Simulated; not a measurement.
SnH3O2 (SMILES [OH][SnH][OH]): methods side by side

SnH3O2 has 6 atoms, charge 0, and is taken as a doublet. As SMILES, `[OH][SnH][OH]`. Geometry: optimised at B3LYP/def2-SVP. This is one conformer, not always the lowest.

```xyz
6

O    -1.3064   -0.6930   -0.2417
Sn    0.4129    0.2846   -0.6493
O     1.4153   -0.0107    1.0594
H    -1.8866   -0.7833   -1.0116
H     0.1449    2.0352   -0.6235
H     1.2618   -0.8967    1.4207
```

Quantity: the dissociation energy of the H5–Sn2 bond into doublet H and singlet SnH2O2 (shapes relaxed at B3LYP/def2-SVP, no zero-point term), in eV. The values are calculated.

```csv
level,kind,program,value (eV),CPU time (all runs)
UHF/def2-TZVP (core potential),Hartree–Fock,unnamed code,0.83,4.1 s
USVWN5/def2-TZVP (core potential),LDA,unnamed code,1.26,3.9 s
UBLYP/def2-TZVP (core potential),GGA,unnamed code,0.95,8 s
U-r2SCAN/def2-TZVP (core potential),meta-GGA,unnamed code,1.15,17 s
UB3LYP/def2-TZVP (core potential),global hybrid,unnamed code,1.02,9.3 s
U-wB97M-V/def2-TZVP (core potential),range-separated hybrid,unnamed code,1.05,38 s
UCAM-B3LYP/def2-TZVP (core potential),range-separated hybrid,unnamed code,1.05,12 s
UB2PLYP/def2-TZVP (core potential),double hybrid,unnamed code,0.92,18 s
RPA@PBE/def2-TZVP (core potential),RPA,unnamed code,0.97,18 s
```

Spin-orbit coupling, which can split open shells on such heavy atoms by tenths of an eV, is left out. The values span 0.83 to 1.26 eV. A fragment with an even electron count was run as a singlet and may have a lower triplet. Measured bond enthalpies also hold zero-point and thermal terms, a few tenths of an eV less. Times are those of the runs behind each value, whatever else they computed, on shared processors: orders of magnitude only.

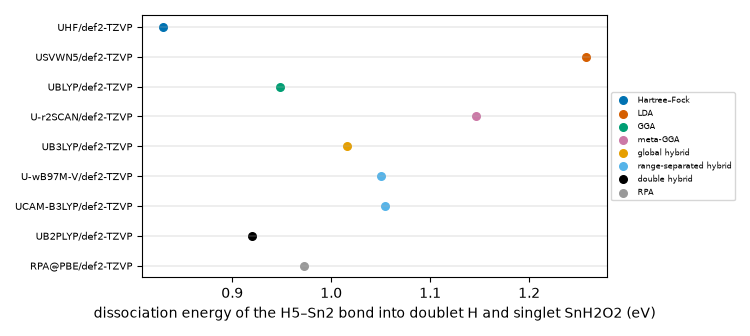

The values of the table, level by level.

Hardware used for the timed runs behind this: one thread of Arm Neoverse V1. The hosts were shared with other jobs. The program was a development build.
